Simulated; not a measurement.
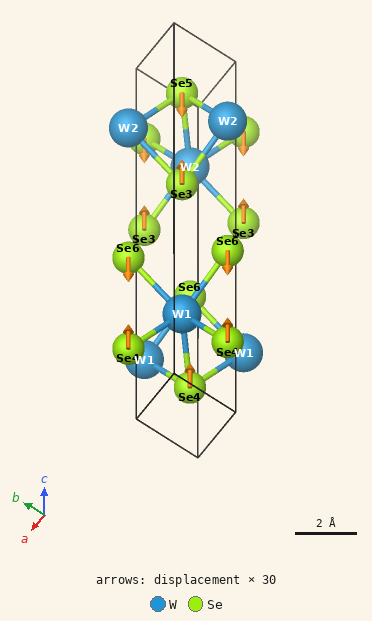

This is a relaxation of solid WSe2 (a generated structure, set up in P6_3/mmc). The starting structure is drawn; orange arrows show the displacements, magnified 30 times.

The picture is a ball-and-stick view of the cell of the calculation, seen from a free direction.

The calculation used DFT, PBE, plane-wave PAW, default files, scalar-relativistic. (plane-wave cutoff 420 eV; k-point mesh 15 × 15 × 4; occupations fermi dirac; smearing width 0.02 eV; collinear spin; atoms relaxed in a fixed cell; force threshold 0.02 eV/Å; at most 60 steps)

What happened in the run?

After 2 accepted moves (3 points after the start) the energy has fallen by 33.0 meV per cell of the calculation. Largest force component: 0.52 eV/Å at the start, under 0.0001 eV/Å at the end. The line search rejected the trial step at point 1 of the run, counted from 0. The largest moves, 0.031 Å, are those of Se3, Se4, Se5 and Se6. Se6 goes along −c. W stays in place. The cell stays as it was. Some distances before and after: W1–Se4 2.560 → 2.539 Å. The space group stays P6_3/mmc (No. 194). The program noted that the starting moments weren't kept. Cost: 2.3 min on 1 thread of Intel(R) Xeon(R) 6975P-C (Granite Rapids) (shared host), peak memory 1.2 GiB.
